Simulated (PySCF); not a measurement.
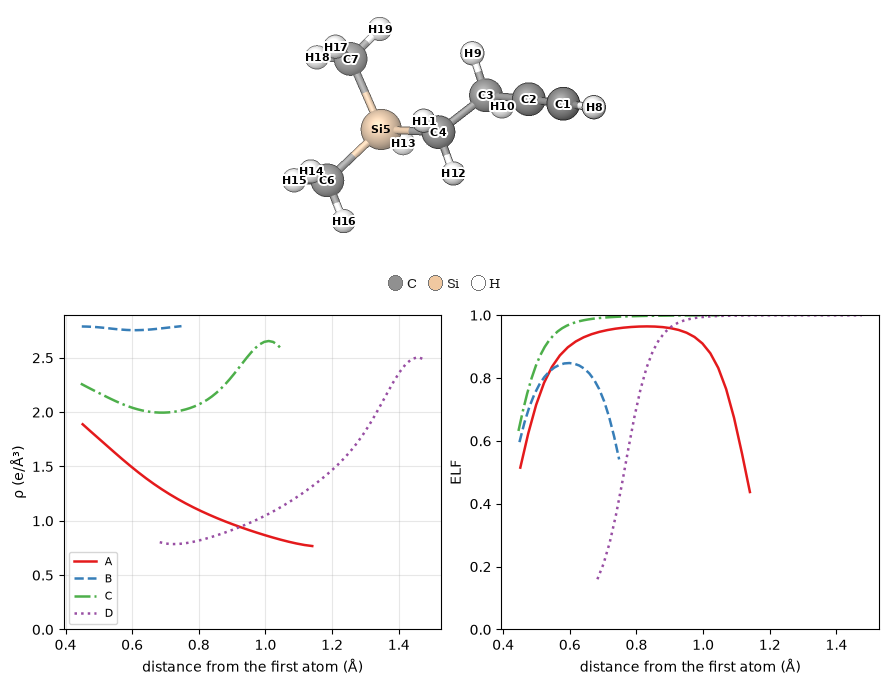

Figure 1: C₆H₁₂Si (SMILES C#CCC[SiH](C)C). Total electron density and electron localisation function along straight lines between neighbouring atoms. The curves leave out the atomic cores. The structure is drawn too.

Geometry: GFN2-xTB.

Method: PySCF, PBE0/pcSseg-1, SCF density, gas phase, non-relativistic.

```xyz
19

C     3.9469   -0.1886    1.2005
C     2.8557    0.2415    0.9627
C     1.5237    0.7158    0.6472
C     0.7460   -0.3198   -0.1707
Si   -1.0081    0.2680   -0.6429
C    -1.8162   -1.0464   -1.7528
C    -2.0624    0.5192    0.9224
H     4.9074   -0.5506    1.4171
H     0.9949    0.9292    1.5800
H     1.6052    1.6500    0.0846
H     0.6959   -1.2484    0.4017
H     1.3161   -0.5490   -1.0730
H    -0.9039    1.5476   -1.3717
H    -1.8993   -2.0023   -1.2439
H    -2.8160   -0.7458   -2.0492
H    -1.2404   -1.2078   -2.6586
H    -2.1279   -0.3930    1.5097
H    -3.0754    0.8142    0.6653
H    -1.6522    1.2933    1.5642
```

> Which curve belongs to which contact (C–C, C–H, C–Si and Si–H)? The first atom named is at distance zero.

Curve A: C–Si (1.90 Å): ρ is about 0.92 e/Å³ halfway; the ELF peaks at about 0.95 between the atoms: localised, covalent bonding. Curve B: C–C (1.20 Å): ρ is about 2.8 e/Å³ halfway; the ELF peaks at about 0.85 between the atoms (a short, multiple covalent bond). Curve C: C–H (1.05 Å): ρ at the midpoint is about 2.1 e/Å³; the ELF climbs to about 1 towards the hydrogen, as it does in any bond to H; an ordinary covalent bond to hydrogen. Curve D: Si–H (1.48 Å): the density is about 0.79 e/Å³ at the midpoint; the ELF climbs to about 1 towards the hydrogen.

The PBE0/pcSseg-1 NMR shielding run behind this (19 atoms in its input) took 66 s of wall time on one thread of Arm Neoverse N1, with a peak memory of 0.83 GiB. The host was shared with other jobs, which can slow a run.
